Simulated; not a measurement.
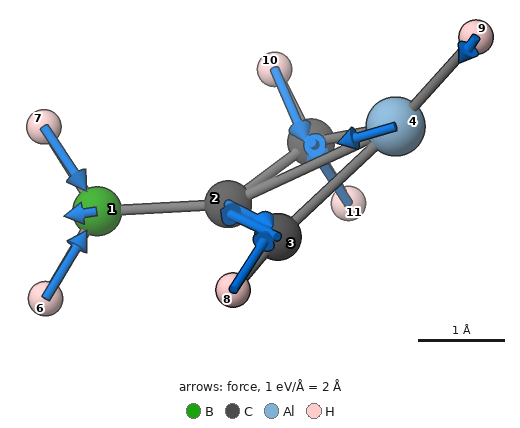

Starting geometry of C$_{3}$H$_{6}$AlB with the computed forces as blue arrows. A ball-and-stick model, seen from a free direction.

The start comes from PBE-D4/def2-SVP.

These are results of RKS PBE0-D4/def2-TZVP, not measurements.

Input
```yaml
crystal:
  periodic: [false, false, false]
  atoms:
    - {symbol: B, position_ang: [1.335270, 1.228841, -0.227446]}
    - {symbol: C, position_ang: [0.069650, 0.389619, 0.047763]}
    - {symbol: C, position_ang: [-0.249099, 0.035541, 1.352949]}
    - {symbol: Al, position_ang: [-1.078002, -1.528619, 0.570573]}
    - {symbol: C, position_ang: [-0.766987, -0.347883, -1.003901]}
    - {symbol: H, position_ang: [1.546503, 2.260929, 0.384010]}
    - {symbol: H, position_ang: [2.165624, 0.826345, -1.025645]}
    - {symbol: H, position_ang: [0.180213, 0.544632, 2.231719]}
    - {symbol: H, position_ang: [-1.283280, -3.079817, 0.921093]}
    - {symbol: H, position_ang: [-0.222002, -0.660552, -1.918364]}
    - {symbol: H, position_ang: [-1.632588, 0.273962, -1.312151]}
basis:
  gaussian: {orbitals: def2-TZVP}
hamiltonian: {xc: pbe0, dispersion: d4}
relax: {f_tol: 0.005, max_steps: 150}
```

Run as
```bash
dft run in.yaml --threads 2 --pin off --events-out ev --progress --plain --max-ram 4352MiB
```

> Is this structure relaxed? If not, where do the atoms go?

It isn't relaxed: the largest force vector, on C2, is 0.66 eV/Å. The final displacements follow the starting forces only in part (cosine between the two patterns 0.42). The largest move after the best rigid fit is that of H9, 0.079 Å. By element the largest moves are H 0.079 Å, C 0.035 Å, B 0.023 Å, Al 0.020 Å. Some distances before and after: Al4–C5 1.992 → 1.964 Å, C2–Al4 2.296 → 2.271 Å, B1–H6 1.218 → 1.197 Å, C3–Al4 1.935 → 1.914 Å. Bond angles that change, for instance: C2–Al4–H9 157.2° → 160.1°. After 8 accepted moves (9 points after the start) the energy has fallen by 4.98 kJ/mol. The largest force component goes from 0.62 to 0.0042 eV/Å. The line search rejected the trial step at point 7 of the run, counted from 0.

Time and hardware: the PBE0-D4/def2-TZVP relaxation behind this (11 atoms in its input) took 49 s (wall time) on 2 threads of Arm Neoverse V2. The host was shared with other jobs. The program was a development build.
